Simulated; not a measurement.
## Run report: C18HN, geometry relaxation (part 2 of 2)

C18HN (slab, 20 atoms in the cell); DFT PBE, scalar-relativistic, plane waves, PAW, PAW set soft_1, no spin polarisation; cutoff 420 eV, 2×2×1 k-mesh, Fermi–Dirac smearing of 0.02 eV. It belongs to a series of runs on one base structure; here: end point B relaxed.

Geometry of the input (Å; fractional positions):
```
7.3980  0.0000  0.0000
-3.6990  6.4069  0.0000
0.0000  0.0000  13.0000
C  0.0000  0.0000  0.0769
C  0.2222  0.1111  0.0769
C  0.0000  0.3333  0.0769
C  0.2222  0.4444  0.0769
C  0.0000  0.6667  0.0769
C  0.2222  0.7778  0.0769
C  0.3333  0.0000  0.0769
C  0.5556  0.1111  0.0769
C  0.3333  0.3333  0.0769
C  0.5556  0.4444  0.0769
C  0.3333  0.6667  0.0769
C  0.5556  0.7778  0.0769
C  0.6667  0.0000  0.0769
C  0.8889  0.1111  0.0769
C  0.6667  0.3333  0.0769
C  0.8889  0.4444  0.0769
C  0.6667  0.6667  0.0769
C  0.8889  0.7778  0.0769
N  0.6111  0.8889  0.1777
H  0.7037  1.2963  0.1523
```

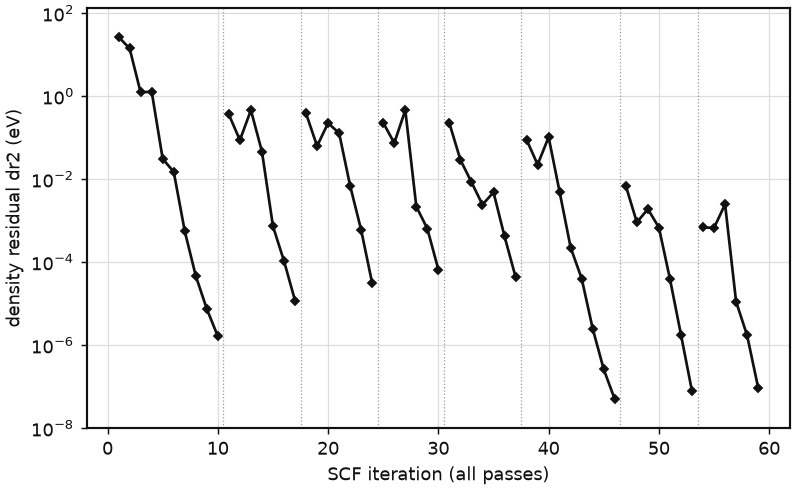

**Figure 1.** Convergence of the self-consistent field: density residual dr2 against the SCF iteration. The dotted lines part the SCF passes of the relaxation: geometry steps, rejected trials and re-solves on a re-selected basis. The 8 passes take 6 to 10 iterations each, 59 in all.

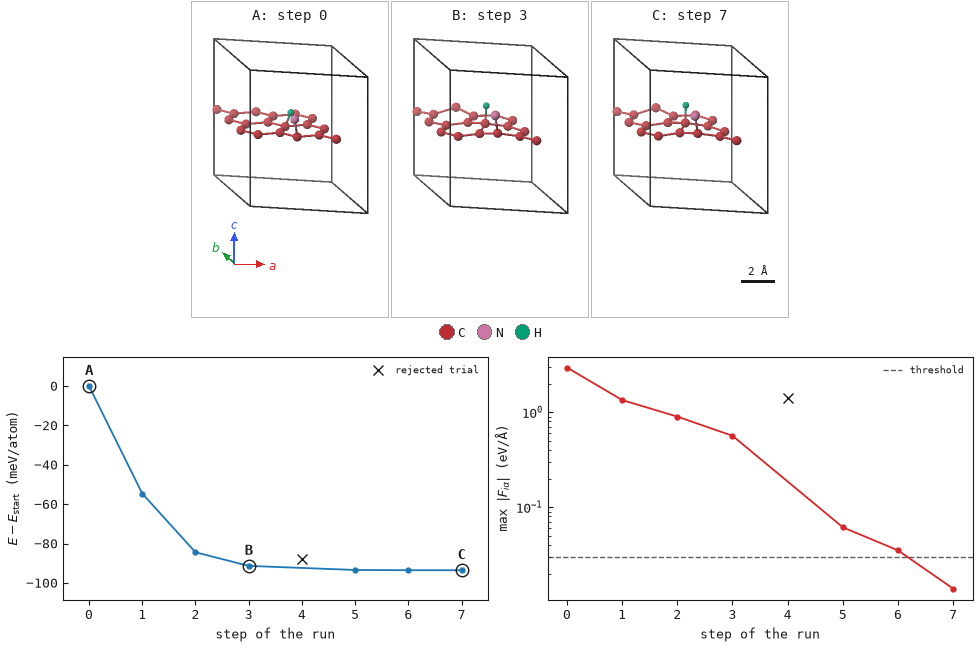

**Figure 2.** Frames of the relaxation (ball-and-stick view of the cell of the calculation, with the vacuum cut short (origin shifted), seen slightly off an axis) above the curves, on which the letters mark them (the first geometry is step 0 here and step 1 in the log).

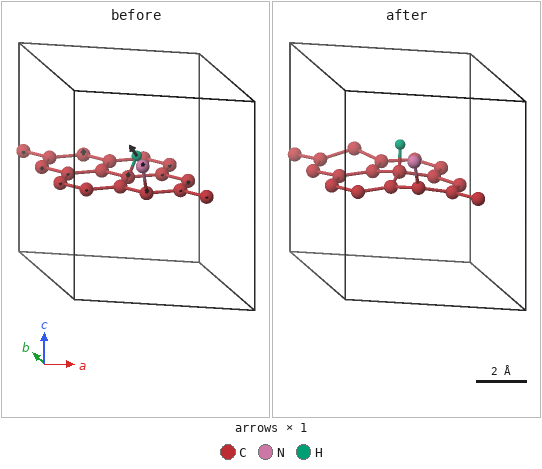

**Figure 3.** Before (left) and after (right) the relaxation, at one scale (ball-and-stick view of the cell of the calculation, with the vacuum cut short (origin shifted), seen slightly off an axis). The black arrows give the displacements, at true length. The atom that moves furthest is H20 (0.59 Å). By element the largest moves are H 0.59 Å, C 0.28 Å, N 0.19 Å. The lattice vectors keep their values. Distances before and after: C12–C13 1.424 → 1.503 Å, C15–C16 1.424 → 1.489 Å, C10–C15 1.424 → 1.475 Å, C11–C12 1.424 → 1.464 Å. Among the angles that change: C8–C15–H20 77.4° → 100.6°, C16–C15–H20 77.4° → 100.5°, C10–C15–H20 115.8° → 100.3°. After 7 geometry steps the energy has fallen by 93.6 meV per atom. Largest force component: 2.9 eV/Å at the start, 0.014 eV/Å at the end. The line search rejected the trial step at point 4 (counted from 0) and went back. (Atoms are counted from 1 in the order of the input.)

```
SCF converged after 6 iterations
Free energy (F): -4911.147790 eV
Harris-Foulkes:  -4911.147790 eV  (|F-HF|=3.56e-8)
Internal energy: -4911.147703 eV  (E = F + TS)
E sigma→0 (E₀):  -4911.147747 eV
Entropy (-TS):   -0.000087 eV (-0.004 meV/atom)
Fermi energy:    -1.511506 eV
--- Per-component energies (eV) ---
  E_band       = -820.014295
  E_kinetic    = 1739.297903
  E_local      = -19855.587530  (includes V_loc(G=0)·N_el)
  E_nonlocal   = 458.678764
  E_hartree    = 9063.392337
  E_xc         = -913.585868
  E_vxc        = -1127.590941  (∫ρ·V_xc dr)
  E_paw        = -1929.852687  (= ΣΔE_a)
  E_vpaw       = -161.597022  (= ΣTr[D̂ρ^β])
  E_aug_tail   = 0.000116  (compensation charges beyond the density's cutoff)
  E_ewald      = 6526.509261
  E_smearing   = -0.000087  (= −TS)
  E_closure    = -0.000000  (closes the sum)
  Σ components = -4911.147790   (vs F -4911.147790, Δ=0.00e0)
--- Forces (eV/Å), atoms counted from 1 ---
  atom   1  C     -0.00481359    -0.00077010     0.00597814
  atom   2  C      0.00651895     0.00077081    -0.00158631
  atom   3  C     -0.00658544    -0.00391799     0.00620666
  atom   4  C      0.00418715     0.00711101     0.00224896
  atom   5  C     -0.00378347    -0.00515348     0.00781491
  atom   6  C      0.00444845     0.00229894    -0.00229196
  atom   7  C     -0.00245649     0.00165871     0.00083059
  atom   8  C     -0.00420139    -0.00605620    -0.00190412
  atom   9  C      0.00284232     0.00148813    -0.00293881
  atom  10  C     -0.00409570     0.00541794     0.00554271
  atom  11  C     -0.00589619    -0.00760782    -0.00509329
  atom  12  C     -0.00580329     0.00704606    -0.00585665
  atom  13  C      0.00559325    -0.01368737    -0.00368987
  atom  14  C      0.00674657     0.00505435    -0.00613940
  atom  15  C     -0.00633236    -0.00088097     0.00566109
  atom  16  C      0.00783642     0.00833549    -0.01123881
  atom  17  C      0.01195291    -0.00572186    -0.00151882
  atom  18  C     -0.00474573    -0.00133007    -0.00794559
  atom  19  N     -0.00256893     0.00544604     0.01388476
  atom  20  H      0.00113292     0.00048565     0.00173666
  max |Σ_I F_I| component: 2.99e-4 eV/Å
--- Relaxed structure (8 steps of the walk, 7 accepted, 0 SCFs on fresh bases) ---
  F+E_penalty+E_count = -4911.14778990 eV   max|allowed force component| = 1.390e-2 eV/Å
  atoms:
    - { symbol: C, position: [0.0025313926540467416, -0.0020969014617484225, 0.07050262932017398] }
    - { symbol: C, position: [0.2245985238833884, 0.10954858394201258, 0.068832516185745] }
    - { symbol: C, position: [0.0023465982756969983, 0.33165494799768935, 0.06367249398512777] }
    - { symbol: C, position: [0.2238651706747967, 0.4437965127536267, 0.06453421457126012] }
    - { symbol: C, position: [0.0011111589811910738, 0.6619100298019076, 0.0678774916654074] }
    - { symbol: C, position: [0.22281832890173767, 0.7731171688724969, 0.06649982750924101] }
    - { symbol: C, position: [0.3352592612720109, -0.0030886039501430095, 0.06951237589231118] }
    - { symbol: C, position: [0.5512071767643828, 0.10462305148816904, 0.0771246590503074] }
    - { symbol: C, position: [0.3349056347789327, 0.33181126043925707, 0.06933817449649002] }
    - { symbol: C, position: [0.5547504395151946, 0.4450897418455058, 0.07481068439547346] }
    - { symbol: C, position: [0.3303059834973448, 0.6623315315572413, 0.07166697201313585] }
    - { symbol: C, position: [0.5524774330911472, 0.7696484628126852, 0.0977749118690322] }
    - { symbol: C, position: [0.6732414448933098, 0.00411862135918752, 0.09354285215364555] }
    - { symbol: C, position: [0.8949079502449104, 0.11041190041211858, 0.0707486603661512] }
    - { symbol: C, position: [0.667592478138582, 0.3312778619611878, 0.09460280895065568] }
    - { symbol: C, position: [0.8946146702053419, 0.44336408549238315, 0.0701062199315473] }
    - { symbol: C, position: [0.6693664663169798, 0.6626941592899759, 0.0774372974243632] }
    - { symbol: C, position: [0.889406980971914, 0.7737455081345832, 0.0730417562881484] }
    - { symbol: N, position: [0.6160789586249021, 0.8948563651649587, 0.19177504457510988] }
    - { symbol: H, position: [0.6734287383141894, 1.3363708020869056, 0.18121384935667348] }
```

**Trajectory as extended XYZ (Å, eV, eV/Å), 8 frames, from step=1 to step=8**
```
20
Lattice="7.3980 0.0000 0.0000 -3.6990 6.4069 0.0000 0.0000 0.0000 13.0000" Properties=species:S:1:pos:R:3:forces:R:3 step=1 energy=-4909.27661
C     0.0000    0.0000    1.0000   -0.2979   0.5065  -0.0375
C     1.2330    0.7119    1.0000   -0.0772   0.1298   0.0430
C    -1.2330    2.1356    1.0000    0.1271  -0.2934  -0.0764
C     0.0000    2.8475    1.0000   -0.2654   0.5701   0.0749
C    -2.4660    4.2712    1.0000   -0.0382  -0.3742   0.1905
C    -1.2330    4.9831    1.0000    0.5579  -0.7630  -0.0949
C     2.4660    0.0000    1.0000    0.5364   0.6916   0.0087
C     3.6990    0.7119    1.0000   -2.3946  -1.8728  -2.3192
C     1.2330    2.1356    1.0000    0.3584  -0.1468  -0.0375
C     2.4660    2.8475    1.0000   -1.4590   1.2927   0.0418
C     0.0000    4.2712    1.0000   -2.2093  -0.8955  -1.0785
C     1.2330    4.9831    1.0000   -0.1651  -1.8695   1.6360
C     4.9320    0.0000    1.0000    0.1082   1.6142   1.6716
C     6.1650    0.7119    1.0000    2.0658   0.7412  -1.0798
C     3.6990    2.1356    1.0000   -0.6909   0.0079  -0.4430
C     4.9320    2.8475    1.0000    2.2589   1.7146  -1.2189
C     2.4660    4.2712    1.0000    2.0883  -1.1910  -1.0616
C     3.6990    4.9831    1.0000   -0.3092  -0.4959  -0.1298
N     1.2330    5.6950    2.3100    0.1529   0.4437   0.9626
H     0.4110    8.3052    1.9800   -0.3475   0.1902   2.9483
20
Lattice="7.3980 0.0000 0.0000 -3.6990 6.4069 0.0000 0.0000 0.0000 13.0000" Properties=species:S:1:pos:R:3:forces:R:3 step=2 energy=-4910.36904
C     0.0117   -0.0014    0.9582   -0.1944   0.1999  -0.0315
C     1.2368    0.7144    0.9589   -0.0915   0.1490  -0.0184
C    -1.2211    2.1313    0.9450   -0.2364  -0.1253  -0.0945
C    -0.0030    2.8482    0.9597   -0.0155   0.4295  -0.0497
C    -2.4586    4.2630    0.9633   -0.0076  -0.3486   0.0036
C    -1.2333    4.9734    0.9603    0.4362  -0.3708  -0.0067
C     2.4628   -0.0053    0.9636    0.5850   0.4023  -0.0746
C     3.6794    0.6986    0.9731   -0.9345  -1.3318  -1.3403
C     1.2316    2.1385    0.9685    0.2147  -0.1296   0.0268
C     2.4536    2.8571    0.9808   -0.7463   0.7554   0.0062
C    -0.0190    4.2602    0.9870   -0.6972  -0.3403  -0.5084
C     1.2352    4.9650    1.1307   -0.1222  -0.9374   1.3423
C     4.9389    0.0073    1.1092    0.1297   1.1209   1.1393
C     6.1924    0.7152    0.9606    0.4432   0.1457  -0.4838
C     3.6883    2.1365    1.0359    0.5630  -0.4962   0.6403
C     4.9498    2.8487    0.9663    1.1904   0.8557  -0.9824
C     2.4877    4.2627    0.9852    0.6122  -0.5201  -0.4543
C     3.7100    4.9755    0.9624   -0.3326  -0.2156  -0.0056
N     1.2528    5.7183    2.4327   -0.0029   0.2886  -0.4071
H     0.3388    8.3410    2.0885   -0.7929   0.4685   1.3023
20
Lattice="7.3980 0.0000 0.0000 -3.6990 6.4069 0.0000 0.0000 0.0000 13.0000" Properties=species:S:1:pos:R:3:forces:R:3 step=3 energy=-4910.96541
C     0.0145   -0.0042    0.9361    0.1539  -0.0207  -0.0310
C     1.2432    0.7135    0.9334   -0.0598  -0.0827  -0.0548
C    -1.2126    2.1279    0.8854   -0.0316   0.1802  -0.2925
C     0.0022    2.8501    0.9200    0.0860  -0.1088  -0.1732
C    -2.4487    4.2523    0.9243    0.0740  -0.0358  -0.1738
C    -1.2203    4.9608    0.9274   -0.2019   0.0467  -0.1769
C     2.4758   -0.0129    0.9223   -0.0159  -0.0194  -0.1392
C     3.6759    0.6722    0.9178    0.2020  -0.0770   0.0846
C     1.2378    2.1362    0.9563    0.0195  -0.0372  -0.0448
C     2.4496    2.8618    0.9742    0.0780  -0.1457  -0.0097
C    -0.0225    4.2490    0.9639    0.3789   0.1277   0.2880
C     1.2371    4.9419    1.2523    0.0716   0.0229   0.4335
C     4.9471    0.0226    1.1912    0.0579   0.1758   0.2012
C     6.2039    0.7165    0.9206   -0.2881  -0.2925   0.1958
C     3.7000    2.1244    1.1077    0.6201  -0.3031   0.6620
C     4.9759    2.8506    0.9019   -0.1555   0.0222  -0.1619
C     2.4983    4.2507    0.9792   -0.3480   0.1706   0.2913
C     3.7109    4.9651    0.9474    0.0503   0.0519  -0.0191
N     1.2531    5.7583    2.5043   -0.0509  -0.0511  -0.8975
H     0.2137    8.4115    2.2242   -0.6404   0.3761   0.0280
20
Lattice="7.3980 0.0000 0.0000 -3.6990 6.4069 0.0000 0.0000 0.0000 13.0000" Properties=species:S:1:pos:R:3:forces:R:3 step=4 energy=-4911.10363
C     0.0231   -0.0106    0.9114    0.0137  -0.0381   0.0202
C     1.2498    0.7059    0.8924    0.0225  -0.0337  -0.0013
C    -1.2069    2.1251    0.8292   -0.1378   0.1324   0.0344
C     0.0116    2.8446    0.8695    0.0467  -0.0412  -0.0359
C    -2.4413    4.2463    0.8721    0.0489  -0.0812   0.0194
C    -1.2132    4.9545    0.8728   -0.0410   0.0891  -0.0220
C     2.4839   -0.0177    0.8872    0.0463  -0.0602  -0.0657
C     3.6799    0.6693    0.9456    0.3886   0.0929   0.4238
C     1.2459    2.1276    0.9263   -0.0021   0.0739  -0.0873
C     2.4547    2.8561    0.9792    0.0543  -0.2171   0.0130
C    -0.0149    4.2425    0.9659    0.4437   0.2112   0.0707
C     1.2439    4.9324    1.3022   -0.0471   0.0210   0.0101
C     4.9553    0.0260    1.2295    0.1356   0.1815  -0.2080
C     6.2123    0.7110    0.9179   -0.4410  -0.2630   0.1016
C     3.7065    2.1228    1.1894    0.4426  -0.1716   0.4637
C     4.9820    2.8480    0.8928   -0.3240  -0.2903   0.0530
C     2.5058    4.2436    1.0096   -0.4189   0.3601   0.1592
C     3.7178    4.9589    0.9359   -0.0298   0.0444   0.0394
N     1.2575    5.7627    2.5226   -0.0619  -0.1298  -0.4195
H     0.0812    8.4990    2.3384   -0.1374   0.1201  -0.5641
20
Lattice="7.3980 0.0000 0.0000 -3.6990 6.4069 0.0000 0.0000 0.0000 13.0000" Properties=species:S:1:pos:R:3:forces:R:3 step=5 energy=-4911.03404 accepted=F
C     0.0234   -0.0131    0.9204   -0.0279  -0.0547  -0.1084
C     1.2629    0.6959    0.8796   -0.0402   0.2276   0.0376
C    -1.2213    2.1305    0.8400    0.2243  -0.4167  -0.1500
C     0.0122    2.8442    0.8294    0.0699   0.2566   0.0303
C    -2.4382    4.2349    0.8874   -0.3321   0.1690  -0.0667
C    -1.2065    4.9564    0.8586    0.2417  -0.2219   0.0053
C     2.5131   -0.0157    0.8919   -0.6268  -0.0329   0.1974
C     3.7094    0.6761    1.0378   -0.6398  -0.2770  -0.5485
C     1.2511    2.1266    0.8767    0.0416  -0.3365   0.1803
C     2.4597    2.8465    0.9736   -0.2705   0.4824  -0.0760
C     0.0149    4.2548    0.9210   -1.3624  -0.6407  -0.1658
C     1.2343    4.9384    1.2626    0.1342   0.1728   0.1786
C     4.9716    0.0318    1.2160   -0.3575  -0.4560   0.3919
C     6.1932    0.7019    0.9266    1.3925   0.6596  -0.1390
C     3.7256    2.1209    1.2413   -0.9440   0.0823  -0.0399
C     4.9595    2.8284    0.9181    1.0947   0.9079  -0.1040
C     2.4751    4.2557    1.0078    1.4048  -0.7608  -0.0985
C     3.7106    4.9550    0.9507   -0.0298   0.0404   0.0558
N     1.2418    5.7233    2.4957    0.0499   0.0934   0.0390
H     0.0428    8.5558    2.3550   -0.0222   0.1054   0.3807
20
Lattice="7.3980 0.0000 0.0000 -3.6990 6.4069 0.0000 0.0000 0.0000 13.0000" Properties=species:S:1:pos:R:3:forces:R:3 step=6 energy=-4911.14515
C     0.0250   -0.0123    0.9139   -0.0186  -0.0270   0.0213
C     1.2541    0.7027    0.8912    0.0393   0.0141  -0.0030
C    -1.2096    2.1262    0.8291   -0.0278  -0.0348   0.0052
C     0.0135    2.8442    0.8524    0.0203   0.0232  -0.0138
C    -2.4406    4.2418    0.8777   -0.0342  -0.0166   0.0234
C    -1.2118    4.9534    0.8664    0.0370   0.0234  -0.0002
C     2.4904   -0.0192    0.8942   -0.0254  -0.0083   0.0220
C     3.6888    0.6700    0.9857    0.0615  -0.0170   0.0390
C     1.2487    2.1267    0.9097    0.0157  -0.0143  -0.0184
C     2.4571    2.8523    0.9774   -0.0177   0.0163  -0.0007
C    -0.0067    4.2445    0.9476   -0.0172  -0.0127  -0.0364
C     1.2411    4.9324    1.2839   -0.0074   0.0209   0.0199
C     4.9632    0.0269    1.2186   -0.0167   0.0251  -0.0364
C     6.2102    0.7079    0.9190    0.0057   0.0132  -0.0022
C     3.7134    2.1217    1.2142   -0.0009  -0.0439   0.0602
C     4.9773    2.8416    0.9032    0.0272   0.0096   0.0029
C     2.5000    4.2465    1.0152    0.0132  -0.0150  -0.0152
C     3.7170    4.9578    0.9475   -0.0060   0.0114  -0.0037
N     1.2509    5.7458    2.5015   -0.0227  -0.0199  -0.0522
H     0.0529    8.5370    2.3416   -0.0253   0.0519  -0.0118
20
Lattice="7.3980 0.0000 0.0000 -3.6990 6.4069 0.0000 0.0000 0.0000 13.0000" Properties=species:S:1:pos:R:3:forces:R:3 step=7 energy=-4911.14756
C     0.0261   -0.0132    0.9170   -0.0088  -0.0096  -0.0066
C     1.2560    0.7020    0.8938    0.0087   0.0005   0.0025
C    -1.2096    2.1252    0.8290   -0.0021  -0.0160  -0.0124
C     0.0146    2.8435    0.8413    0.0057   0.0092   0.0022
C    -2.4402    4.2407    0.8827   -0.0070   0.0106  -0.0070
C    -1.2110    4.9532    0.8655    0.0033   0.0038   0.0020
C     2.4918   -0.0197    0.9019   -0.0314  -0.0106  -0.0023
C     3.6903    0.6701    0.9978    0.0193   0.0100   0.0170
C     1.2503    2.1260    0.9016   -0.0024  -0.0047   0.0075
C     2.4578    2.8518    0.9732   -0.0165   0.0045  -0.0087
C    -0.0057    4.2438    0.9350   -0.0299  -0.0190  -0.0030
C     1.2408    4.9310    1.2751   -0.0137   0.0197  -0.0180
C     4.9645    0.0266    1.2166    0.0101  -0.0049  -0.0219
C     6.2112    0.7072    0.9194    0.0263   0.0207   0.0025
C     3.7137    2.1224    1.2262   -0.0219  -0.0206   0.0090
C     4.9779    2.8407    0.9095    0.0270   0.0090   0.0073
C     2.5002    4.2459    1.0083    0.0351  -0.0069   0.0026
C     3.7174    4.9572    0.9490    0.0037   0.0085   0.0069
N     1.2485    5.7372    2.4945   -0.0071  -0.0128   0.0193
H     0.0403    8.5566    2.3524    0.0015   0.0086   0.0011
20
Lattice="7.3980 0.0000 0.0000 -3.6990 6.4069 0.0000 0.0000 0.0000 13.0000" Properties=species:S:1:pos:R:3:forces:R:3 step=8 energy=-4911.14779
C     0.0265   -0.0134    0.9165   -0.0048  -0.0008   0.0060
C     1.2564    0.7019    0.8948    0.0065   0.0008  -0.0016
C    -1.2094    2.1249    0.8277   -0.0066  -0.0039   0.0062
C     0.0146    2.8433    0.8389    0.0042   0.0071   0.0022
C    -2.4402    4.2408    0.8824   -0.0038  -0.0052   0.0078
C    -1.2113    4.9532    0.8645    0.0044   0.0023  -0.0023
C     2.4917   -0.0198    0.9037   -0.0025   0.0017   0.0008
C     3.6908    0.6703    1.0026   -0.0042  -0.0061  -0.0019
C     1.2503    2.1259    0.9014    0.0028   0.0015  -0.0029
C     2.4577    2.8516    0.9725   -0.0041   0.0054   0.0055
C    -0.0064    4.2435    0.9317   -0.0059  -0.0076  -0.0051
C     1.2403    4.9310    1.2711   -0.0058   0.0070  -0.0059
C     4.9654    0.0264    1.2161    0.0056  -0.0137  -0.0037
C     6.2121    0.7074    0.9197    0.0067   0.0051  -0.0061
C     3.7135    2.1225    1.2298   -0.0063  -0.0009   0.0057
C     4.9784    2.8406    0.9114    0.0078   0.0083  -0.0112
C     2.5007    4.2458    1.0067    0.0120  -0.0057  -0.0015
C     3.7177    4.9573    0.9495   -0.0047  -0.0013  -0.0079
N     1.2477    5.7332    2.4931   -0.0026   0.0054   0.0139
H     0.0388    8.5619    2.3558    0.0011   0.0005   0.0017
```

**Summary**

| quantity | value |
| --- | --- |
| outcome | converged |
| electrons treated | 78 |
| free energy | −4911.1478 eV |
| Fermi energy | −1.512 eV |
| final volume | 616.17 Å³ |
| largest force (length of the vector) at the end | 0.016 eV/Å |
| wall time | 46 s |
| peak memory | 0.73 GiB |

**Notes**

The k-point mesh may be coarse for a cell of this size, so the results may not be converged.

Hardware used: one thread of Intel Xeon Platinum 8488C (Sapphire Rapids). The host was shared with other jobs. The program was a development build.
